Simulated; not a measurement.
**Geometry relaxation of C$_{2}$H$_{6}$B**

The run: geometry relaxation of C$_{2}$H$_{6}$B, multiplicity 2, SMILES [CH2]BC. Method and program: PBE0/def2-SVP, UKS.

The geometry comes from this level: PBE0-D4/def2-TZVP. Figures and captions count atoms from 1; the log counts them from 0 in places.

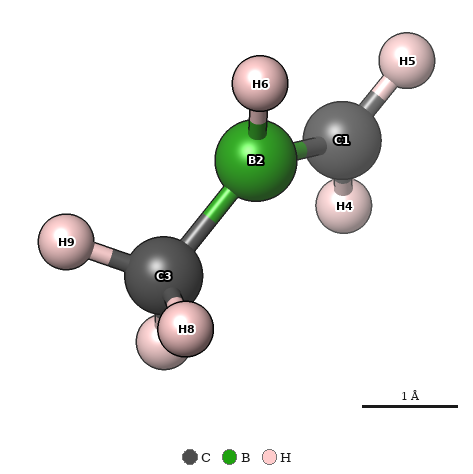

*The starting structure (ball-and-stick view, seen at a tilt; atoms are numbered from 1 in the order of the input).*

## The input
```yaml
basis:
  gaussian: {orbitals: def2-SVP}
crystal:
  periodic: [false, false, false]
  atoms:
    - {symbol: C, position_ang: [-0.840100, 0.743300, -1.023500]}
    - {symbol: B, position_ang: [0.191800, 0.540800, 0.089100]}
    - {symbol: C, position_ang: [0.525000, -0.860100, 0.691800]}
    - {symbol: H, position_ang: [-1.406600, -0.078400, -1.457800]}
    - {symbol: H, position_ang: [-1.074500, 1.714900, -1.450600]}
    - {symbol: H, position_ang: [0.769100, 1.506600, 0.513000]}
    - {symbol: H, position_ang: [-0.036500, -1.695300, 0.267500]}
    - {symbol: H, position_ang: [1.596100, -1.069200, 0.576400]}
    - {symbol: H, position_ang: [0.364200, -0.849200, 1.777100]}
hamiltonian: {xc: {name: PBE0}}
magnetization: {spin_polarized: true, initial_magnetization: 1}
relax: {}
```

Launch command:
```bash
dft run input.yaml --threads 1 --pin off --max-ram 3480MiB --events-out events.jsonl --progress --plain --runs-dir runs
```

## What the program printed
```
The last accepted step is kept in runs//last_step.txt (removed where the run ends without a failure and the disk answers)
Functional definition: PBE0
  name "PBE0"
  parameter a = 0.25
  parameter kappa = 0.804
  parameter beta = 0.06672455060314922
  exchange = (1 - a)*pbe_x(kappa = kappa, mu = beta*pi^2/3) + a*exact_x
  correlation = pbe_c(beta = beta)
825 factors; integrals over basis functions are off by at most 3.2e-4 eV
mean field evaluation 1: about -2835.7477 eV, gradient 3.1e1 eV
mean field evaluation 2: about -2835.6836 eV, gradient 3.1e1 eV
mean field evaluation 4: about -2840.7345 eV, gradient 8.2e-1 eV
mean field evaluation 8: about -2840.7605 eV, gradient 2.0e-2 eV
mean field -2840.76053741 eV, -104.3960242131 hartree, gradient 8.3e-5 eV, S^2 0.752852; 0 other end points of the search recorded, 0 dependent functions left out
the calculation of the forces begins
reference -2840.76056168 eV, -104.3960251049 hartree; 12, 11 occupied and 60, 61 virtual orbitals, 825 factors
relax step   1: F+E_penalty+E_count = -2840.76053741 eV  Δ(F+E_penalty+E_count) = +0.000e0 eV  max|allowed force component| = 3.060e-1 eV/Å  Δτ_max = 0.0000 Å  (26 SCF iters, accepted)
these checks for a lower state are left out or cut short: starts, cluster_reference, orbital_swaps, neighbouring_geometries, increment
825 factors; integrals over basis functions are off by at most 3.3e-4 eV
mean field evaluation 16: about -2840.7462 eV, gradient 5.3e-1 eV
mean field -2840.77004414 eV, -104.3963735789 hartree, gradient 2.0e-5 eV, S^2 0.752900; 0 other end points of the search recorded, 0 dependent functions left out
the calculation of the forces begins
reference -2840.77006845 eV, -104.3963744725 hartree; 12, 11 occupied and 60, 61 virtual orbitals, 825 factors
relax step   2: F+E_penalty+E_count = -2840.77004414 eV  Δ(F+E_penalty+E_count) = -9.507e-3 eV  max|allowed force component| = 7.095e-2 eV/Å  Δτ_max = 0.0134 Å  (26 SCF iters, accepted)
these checks for a lower state are left out or cut short: starts, cluster_reference, orbital_swaps, neighbouring_geometries, increment
825 factors; integrals over basis functions are off by at most 3.4e-4 eV
mean field -2840.77066239 eV, -104.3963962992 hartree, gradient 8.2e-6 eV, S^2 0.752916; 0 other end points of the search recorded, 0 dependent functions left out
the calculation of the forces begins
reference -2840.77068672 eV, -104.3963971934 hartree; 12, 11 occupied and 60, 61 virtual orbitals, 825 factors
relax step   3: F+E_penalty+E_count = -2840.77066239 eV  Δ(F+E_penalty+E_count) = -6.183e-4 eV  max|allowed force component| = 2.268e-2 eV/Å  Δτ_max = 0.0058 Å  (27 SCF iters, accepted)
these checks for a lower state are left out or cut short: starts, cluster_reference, orbital_swaps, neighbouring_geometries, increment
825 factors; integrals over basis functions are off by at most 3.4e-4 eV
mean field evaluation 32: about -2840.7707 eV, gradient 1.2e-5 eV
mean field -2840.77073119 eV, -104.3963988275 hartree, gradient 1.2e-5 eV, S^2 0.752916; 0 other end points of the search recorded, 0 dependent functions left out
the calculation of the forces begins
reference -2840.77075552 eV, -104.3963997219 hartree; 12, 11 occupied and 60, 61 virtual orbitals, 825 factors
relax step   4: F+E_penalty+E_count = -2840.77073119 eV  Δ(F+E_penalty+E_count) = -6.880e-5 eV  max|allowed force component| = 2.541e-3 eV/Å  Δτ_max = 0.0036 Å  (25 SCF iters, accepted)
```

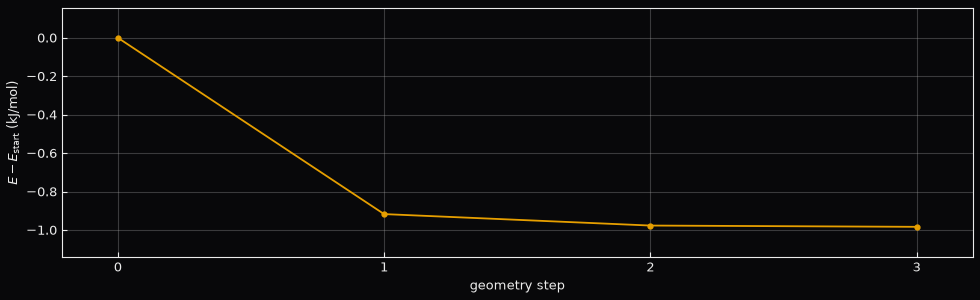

*Progress of the relaxation, step by step (the first geometry is step 0 here and step 1 in the log).*

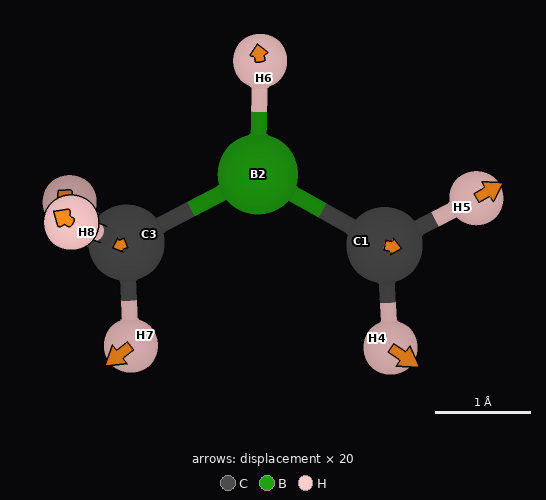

*The starting structure with the displacements as orange arrows, magnified 20 times (ball-and-stick view, seen on its broad side). The two geometries are laid on each other by the best rigid fit.*

After 3 geometry steps the energy has fallen by 0.98 kJ/mol. Largest force component: 0.31 eV/Å at the start, 0.0025 eV/Å at the end. The largest move after the best rigid fit is that of H4, 0.019 Å. By element the largest moves are H 0.019 Å, C 0.010 Å, B 0.004 Å. Among the contacts that change: B2–H6 1.202 → 1.216 Å, C1–H4 1.088 → 1.098 Å, C1–B2 1.531 → 1.539 Å, C3–H8 1.097 → 1.105 Å. (Atoms are counted from 1 in the order of the input.)

```
825 factors; integrals over basis functions are off by at most 3.4e-4 eV
mean field -2840.77073119 eV, -104.3963988275 hartree, gradient 1.2e-5 eV, S^2 0.752916; 1 other end points of the search recorded, 0 dependent functions left out
the calculation of the forces begins
reference -2840.77075552 eV, -104.3963997219 hartree; 12, 11 occupied and 60, 61 virtual orbitals, 825 factors
Total energy: -2840.77075552 eV, -104.3963997219 hartree
Atom 0 at    -0.846094     0.747518    -1.029791 Å, force    -0.000547     0.002541    -0.000545 eV/Å
Atom 1 at     0.191088     0.537416     0.087407 Å, force    -0.000226    -0.001168     0.000206 eV/Å
Atom 2 at     0.527661    -0.867028     0.695327 Å, force     0.001409     0.000428     0.001079 eV/Å
Atom 3 at    -1.419313    -0.077483    -1.472403 Å, force     0.000070    -0.000116    -0.000159 eV/Å
Atom 4 at    -1.079731     1.730635    -1.455042 Å, force     0.000292    -0.001018     0.000434 eV/Å
Atom 5 at     0.776242     1.513013     0.515988 Å, force    -0.000208    -0.000524    -0.000490 eV/Å
Atom 6 at    -0.034294    -1.712846     0.271793 Å, force    -0.000118    -0.000549     0.000132 eV/Å
Atom 7 at     1.608139    -1.070229     0.581427 Å, force    -0.000105     0.000283    -0.000340 eV/Å
Atom 8 at     0.364803    -0.847594     1.788294 Å, force    -0.000568     0.000123    -0.000316 eV/Å
Dipole moment:    -0.111808    -0.069308    -0.103990 e Å
```

## Trajectory as extended XYZ (Å, eV, eV/Å), 4 frames, from step=1 to step=4
```
9
Properties=species:S:1:pos:R:3:forces:R:3 step=1 energy=-2840.76054
C    -0.8401    0.7433   -1.0235    0.0758  -0.0004   0.0808
B     0.1918    0.5408    0.0891   -0.0270  -0.1471  -0.0017
C     0.5250   -0.8601    0.6918   -0.0366   0.0760  -0.0538
H    -1.4066   -0.0784   -1.4578   -0.1721  -0.2530  -0.1323
H    -1.0745    1.7149   -1.4506   -0.0704   0.3060  -0.1311
H     0.7691    1.5066    0.5130    0.1506   0.2499   0.1111
H    -0.0365   -1.6953    0.2675   -0.1484  -0.2175  -0.1115
H     1.5961   -1.0692    0.5764    0.2660  -0.0341  -0.0287
H     0.3642   -0.8492    1.7771   -0.0378   0.0201   0.2672
9
Properties=species:S:1:pos:R:3:forces:R:3 step=2 energy=-2840.77004
C    -0.8446    0.7467   -1.0279    0.0167  -0.0041   0.0110
B     0.1909    0.5385    0.0883   -0.0071  -0.0345   0.0046
C     0.5270   -0.8650    0.6947   -0.0141   0.0124  -0.0194
H    -1.4152   -0.0784   -1.4681   -0.0442  -0.0577  -0.0332
H    -1.0776    1.7265   -1.4555   -0.0165   0.0709  -0.0279
H     0.7732    1.5114    0.5162    0.0423   0.0688   0.0298
H    -0.0361   -1.7074    0.2708   -0.0340  -0.0552  -0.0245
H     1.6047   -1.0703    0.5786    0.0679  -0.0076  -0.0083
H     0.3663   -0.8486    1.7859   -0.0109   0.0070   0.0679
9
Properties=species:S:1:pos:R:3:forces:R:3 step=3 energy=-2840.77066
C    -0.8435    0.7472   -1.0322   -0.0227   0.0017   0.0213
B     0.1907    0.5376    0.0879    0.0134  -0.0029  -0.0133
C     0.5274   -0.8670    0.6955   -0.0035   0.0004   0.0023
H    -1.4201   -0.0775   -1.4710    0.0072   0.0003  -0.0073
H    -1.0802    1.7306   -1.4550    0.0073  -0.0005  -0.0067
H     0.7755    1.5132    0.5168   -0.0027   0.0000   0.0025
H    -0.0347   -1.7127    0.2720    0.0006   0.0008   0.0006
H     1.6078   -1.0700    0.5804    0.0002   0.0010  -0.0001
H     0.3654   -0.8480    1.7886    0.0003  -0.0008   0.0008
9
Properties=species:S:1:pos:R:3:forces:R:3 step=4 energy=-2840.77073
C    -0.8461    0.7475   -1.0298   -0.0005   0.0025  -0.0005
B     0.1911    0.5374    0.0874   -0.0002  -0.0012   0.0002
C     0.5277   -0.8670    0.6953    0.0014   0.0004   0.0011
H    -1.4193   -0.0775   -1.4724    0.0001  -0.0001  -0.0002
H    -1.0797    1.7306   -1.4550    0.0003  -0.0010   0.0004
H     0.7762    1.5130    0.5160   -0.0002  -0.0005  -0.0005
H    -0.0343   -1.7128    0.2718   -0.0001  -0.0005   0.0001
H     1.6081   -1.0702    0.5814   -0.0001   0.0003  -0.0003
H     0.3648   -0.8476    1.7883   -0.0006   0.0001  -0.0003
```

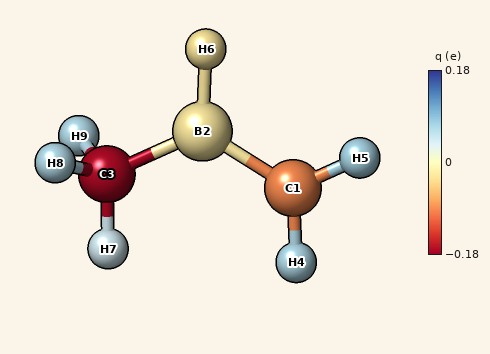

*Mulliken charges, as the colour of each atom (ball-and-stick view, seen at a tilt; atoms are numbered from 1 in the order of the input).*

By element: C −0.17 to −0.09, B −0.02 and H −0.02 to +0.07 e.

## Summary

| quantity | value |
| --- | --- |
| outcome | converged |
| total energy | −104.396400 hartree |
| basis functions | 72 |
| largest force | 0.003 eV/Å |
| ⟨S²⟩ | 0.753 |
| SCF solution under orbital rotations | stable |
| dipole moment | 0.81 D |
| hardware | 1 thread of Arm Neoverse V1, 24 GiB of memory available, shared host |
| wall time | 17 s |
| peak memory | 0.16 GiB |
